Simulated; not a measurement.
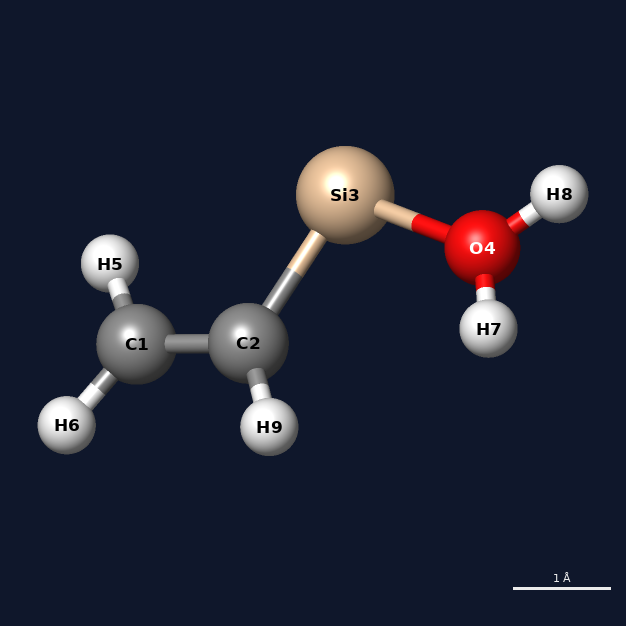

The atoms are numbered. The species has charge +1 and is a spin singlet. The geometry was computed by an optimisation with PBE-D4/def2-SVP. No frequency run is at hand to confirm it as a minimum.

Question: Describe the coordination of atom 3.

Answer: Si3 has 2 neighbours (C2 at 1.85, O4 at 1.94 Å); the arrangement is bent.

Question: What is the geometry at C2?

Answer: C2 has 3 neighbours (C1 at 1.36, Si3 at 1.85, H9 at 1.11 Å); the arrangement is trigonal planar.

Question: What is the geometry at O4?

Answer: O4 has 3 neighbours (Si3 at 1.94, H7 at 0.99, H8 at 0.98 Å); the arrangement is trigonal planar.

Question: What is the geometry at C1?

Answer: C1 has 3 neighbours (C2 at 1.36, H5 at 1.11, H6 at 1.10 Å); the arrangement is trigonal planar.

Question: What is the dihedral angle C1–C2–Si3–O4?

Answer: 179° in size, that is anti.

The run behind this (9 atoms in its input) took 72 s of wall time on 2 threads of Intel Xeon Platinum 8259CL. The host was shared, so the time is rough. The program was a development build.
